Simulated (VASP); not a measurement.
System: a single 1H layer of MgCl₂, 3 atoms in the cell.

```cif
data_structure
_symmetry_space_group_name_H-M 'P 1'
_symmetry_Int_Tables_number 1
_cell_length_a 3.5157
_cell_length_b 3.5157
_cell_length_c 32.0000
_cell_angle_alpha 90.000
_cell_angle_beta 90.000
_cell_angle_gamma 120.000
_cell_volume 342.53
loop_
_atom_site_label
_atom_site_type_symbol
_atom_site_fract_x
_atom_site_fract_y
_atom_site_fract_z
_atom_site_occupancy
Mg1 Mg 0.00000 0.00000 0.50000 1
Cl1 Cl 0.33333 0.66667 0.54812 1
Cl2 Cl 0.33333 0.66667 0.45188 1
```

Computed with VASP 6.6.1: PBE with D3(BJ) dispersion, VASP PAW PBE potentials, release 64 (Mg, Cl), no spin polarisation, no spin-orbit coupling, 9×9×1 k mesh in the self-consistent step, 520 eV cutoff, Gaussian smearing of 0.02 eV.

What does the calculation give for the electronic structure?

There is a gap; over the k points computed it is 4.89 eV. By projected weight, the top eV of the valence band is Cl p almost alone (inside the spheres).

The density of states was taken on a 14×14×1 mesh with the tetrahedron method. LDA, GGA and most meta-GGA functionals understate gaps.

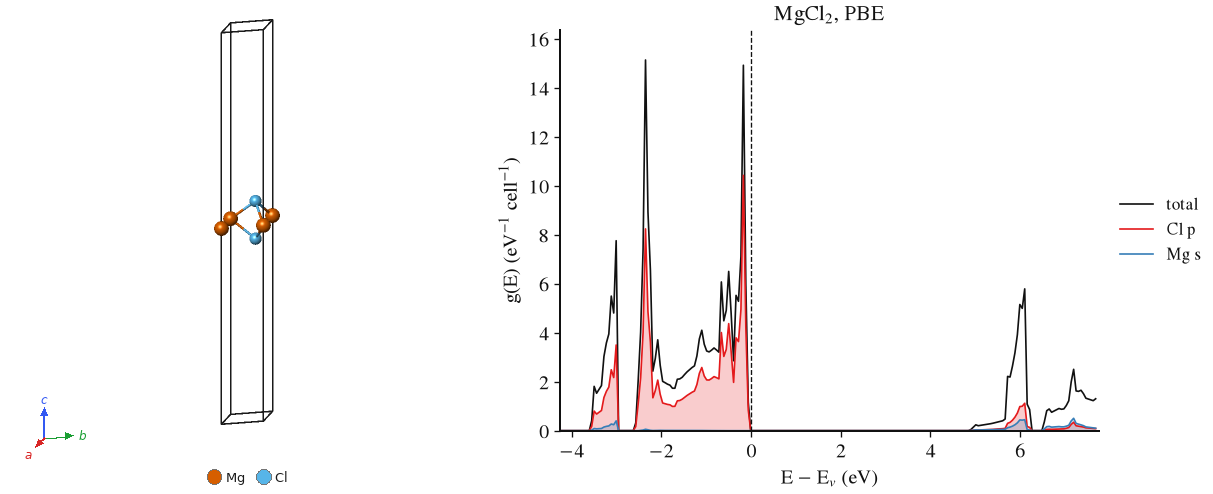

Density of states, beside the structure. Energies are counted from the top of the valence band. The partial curves are projected inside the PAW spheres; the rest of the total lies in parts that aren't drawn and between the spheres.

Time and hardware: the VASP run behind this (3 atoms in its input) took 1.9 min (wall time) on one MPI rank of AMD EPYC 9R45 (Zen 5). Command: `mpirun -np 1 vasp_std > vasp.out`. The host was shared with other jobs, which can slow a run.
